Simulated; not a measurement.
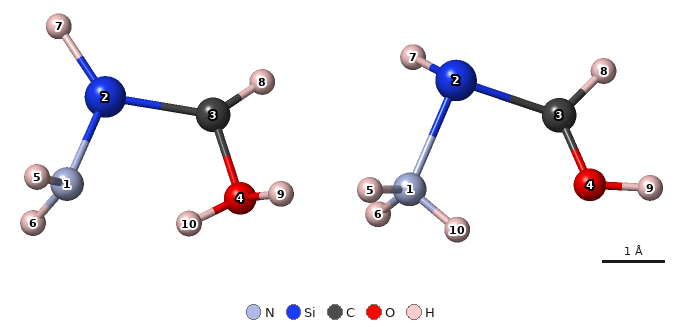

Two geometries of CH$_{6}$NOSi (charge +1), drawn at one scale. One is the start of a relaxation, the other its converged end. The picture is a ball-and-stick view, seen at a tilt.

Theory: RKS PBE-D4/def2-SVP. Settings: no spin polarisation; force threshold 0.015 eV/Å; at most 40 steps.

Q: Which one is relaxed?

A: The right one is the relaxed one. The run was meant to prepare an end point of a later path (torsion) calculation, from a guessed geometry; whether the relaxed structure still is that end point isn't judged here. The energy falls by 32.9 kcal/mol in 18 geometry steps. The largest force component goes from 1.9 to 0.011 eV/Å. The largest move after the best rigid fit is that of H10, 1.22 Å. By element the largest moves are H 1.22 Å, Si 0.58 Å, O 0.29 Å, N 0.13 Å, C 0.11 Å. Some distances before and after: O4–H10 0.990 → 2.351 Å, N1–H10 2.086 → 1.039 Å, N1–Si2 1.731 → 1.963 Å, C3–O4 1.483 → 1.325 Å. New bonds form: N1–H10 (2.09 → 1.04 Å). Bonds break: O4–H10 (0.99 → 2.35 Å). Among the angles between lasting bonds that change: N1–Si2–H7 126.3° → 102.2°, C3–Si2–H7 130.7° → 107.4°, Si2–C3–H8 130.7° → 119.6°.

Time and hardware: the PBE-D4/def2-SVP relaxation behind this (10 atoms in its input) needed 61 s on one thread of Arm Neoverse V1, with a peak memory of 0.14 GiB. Command: `dft run input.yaml --threads 1 --pin off --max-ram 2048MiB --backend cpu --events-out ev --progress --plain --runs-dir out`. The host was shared, and the program was a development build.
